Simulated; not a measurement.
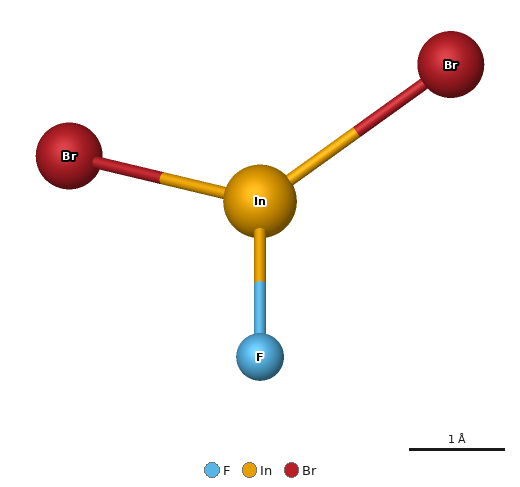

This is the input geometry for a relaxation of InBr$_{2}$F. The picture is a ball-and-stick view, seen at a tilt.

The start comes from PBE-D4/def2-SVP.

These are results of RKS PBE0-D4/def2-TZVP, not measurements.

Input
```yaml
crystal:
  periodic: [false, false, false]
  atoms:
    - {symbol: F, position_ang: [0.431524, 1.220301, 1.578812]}
    - {symbol: In, position_ang: [0.031139, 0.036039, 0.060325]}
    - {symbol: Br, position_ang: [1.215029, -2.132625, -0.053532]}
    - {symbol: Br, position_ang: [-1.622092, 0.815984, -1.605905]}
basis:
  gaussian: {orbitals: def2-TZVP}
hamiltonian: {xc: pbe0, dispersion: d4}
relax: {f_tol: 0.005, max_steps: 150}
```

### What does the optimiser find from here?

Over 3 geometry steps the energy falls by 0.045 eV. The largest force component goes from 0.62 to 0.003 eV/Å. F1 moves most after the best rigid fit: 0.052 Å. By element the largest moves are F 0.052 Å, Br 0.044 Å, In 0.015 Å. Among the contacts that change: In2–Br3 2.473 → 2.426 Å, F1–In2 1.967 → 1.930 Å. The run took roughly 80 core-seconds on a shared host.

Step by step:

| step | E − E(0), eV | largest force component, eV/Å |
| --- | --- | --- |
| 0 | 0.0000 | 0.6245 |
| 1 | -0.0250 | 0.4632 |
| 2 | -0.0444 | 0.0535 |
| 3 | -0.0445 | 0.0030 |

The structure at the end:

```xyz
4

F     0.4208    1.1890    1.5385
In    0.0281    0.0269    0.0487
Br    1.2035   -2.0933   -0.0377
Br   -1.5968    0.8172   -1.5698
```

The end point in the same view:

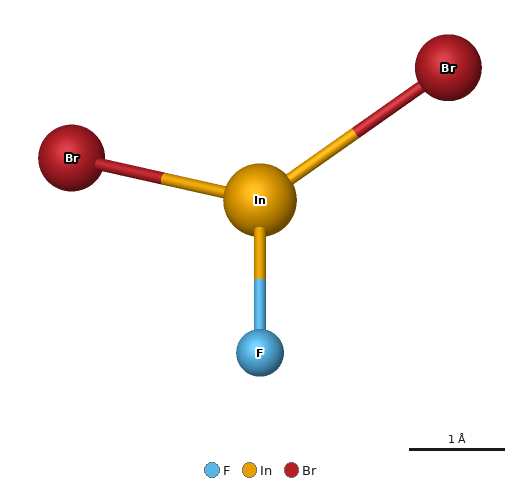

Hardware: 4 threads of Arm Neoverse V1. The machine was shared with other jobs. The program was a development build.
